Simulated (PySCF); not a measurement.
**C4H11OPSi: density, localisation and related maps**

Input file:

```
{"job": {"kind": "nmr", "xc": "PBE0", "basis": "pcSseg-1"}, "charge": 0, "multiplicity": 1}
O     -1.720108    -1.423416    -1.005289
P     -1.251842    -0.939345     0.295244
C      0.457449    -1.439436     0.710355
C      1.370020    -0.928629    -0.398162
Si     1.312165     0.968730    -0.496908
C     -0.508344     1.500173    -0.626660
C     -1.333671     0.876913     0.492862
H     -2.001939    -1.418154     1.378186
H      0.471825    -2.533230     0.763704
H      0.742063    -1.042778     1.685778
H      1.018568    -1.349181    -1.342897
H      2.387233    -1.293567    -0.247179
H      2.056045     1.432796    -1.668417
H      1.876944     1.523594     0.744899
H     -0.613076     2.586369    -0.612788
H     -0.917361     1.152923    -1.578044
H     -0.966940     1.168410     1.477993
H     -2.387790     1.164145     0.415668
```

Launched as:

```sh
OMP_NUM_THREADS=1 python probes_run.py task.json out
```

Geometry: GFN2-xTB.

All numbers below come from PBE0/pcSseg-1, SCF density, gas phase, non-relativistic (PySCF).

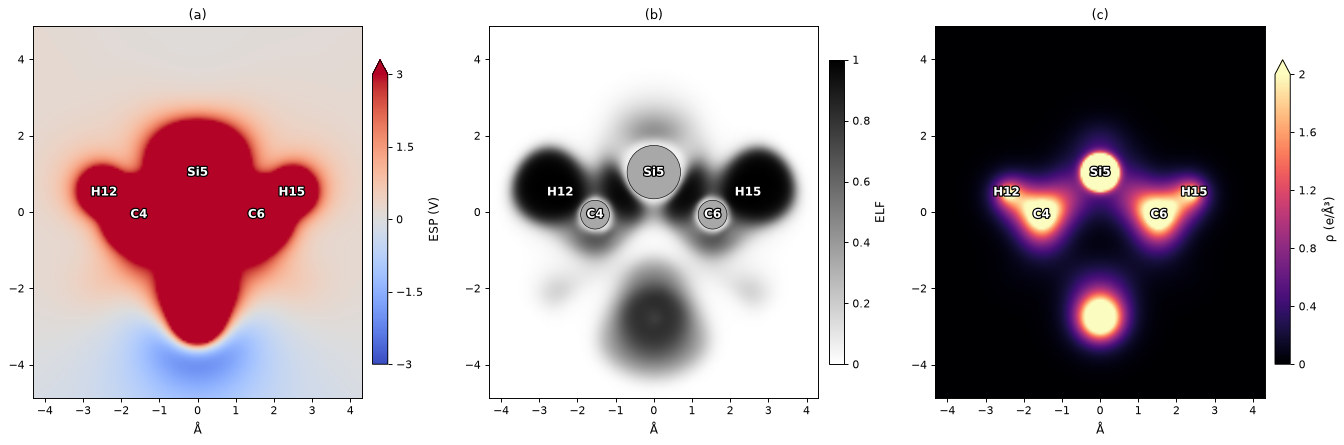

Figure 1. (a) molecular electrostatic potential; (b) ELF; (c) electron density on the plane of atoms C4, Si5 and C6. Grey discs cover the atomic cores in the ELF map.

> Read the bonding off the picture.

The plane passes through C, Si and H nuclei.
C–Si (1.90 Å): the density is about 0.93 e/Å³ at the midpoint; the ELF peaks at about 0.95 between the atoms; a shared electron pair.
C–H (1.09 Å): ρ at the midpoint is about 1.9 e/Å³; the ELF climbs to about 1 towards the hydrogen, as it does in any bond to H; a covalent bond by its length.
In this plane, outside the dense part of the molecule, the potential is most negative (−2.0 V) near O1, which lies off the plane.

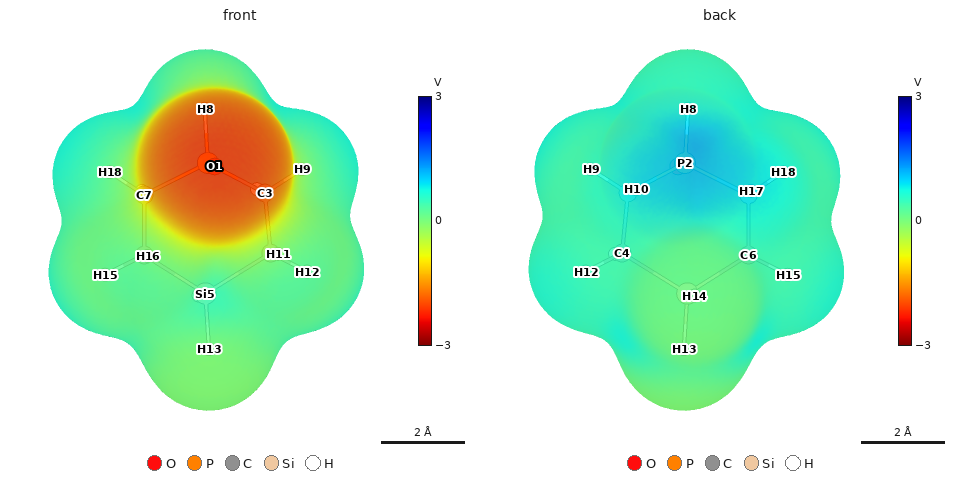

Figure 2. The molecular electrostatic potential painted on the density surface at 0.001 e/bohr³, seen from the front and from behind; the colour scale runs from red (negative) to blue (positive).

> Where is the surface potential most negative and most positive?

The most negative region (about −2.1 V, or −48 kcal/mol for a unit charge) lies over O1, the most positive (about +1.0 V, or +23 kcal/mol for a unit charge) over P2, H10 and H17. O1 is a likely acceptor of a hydrogen bond.

> What dipole moment does the calculation give?

Its dipole moment is 3.48 D.

The PBE0/pcSseg-1 NMR shielding run behind this (18 atoms in its input) took 36 s (wall time) on one thread of Arm Neoverse V1, with a peak memory of 0.85 GiB. The host was shared with other jobs.
